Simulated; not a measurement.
# Structure: 1T-PbCl₂ bilayer

1T-PbCl₂ bilayer; a = 4.341 Å in the plane. The picture shows the structure after relaxing cell and atoms with PBE with D3(BJ) dispersion.

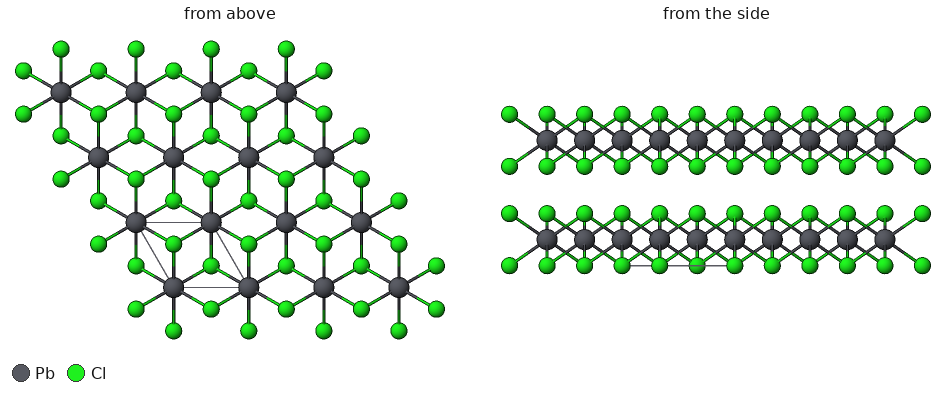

Two layers lie on one another. The gap between them, from the highest nuclei of one to the lowest of the next, measures 2.74 Å, and no bonds cross it. The closest atoms on its two sides are 3.71 Å apart. Around each Pb lie six Cl, at the corners of a distorted octahedron, 2.92–2.93 Å away. Seen from above, the upper and lower neighbours of Pb show at different places, turned by about 60°, which tells the octahedron from a prism.

Run time: 7.1 min on 2 threads of Arm Neoverse N1, shared host (cell relaxation, PBE-D3(BJ), PbCl2, 6 atoms, k-mesh 12×12×1, cutoff 420 eV).
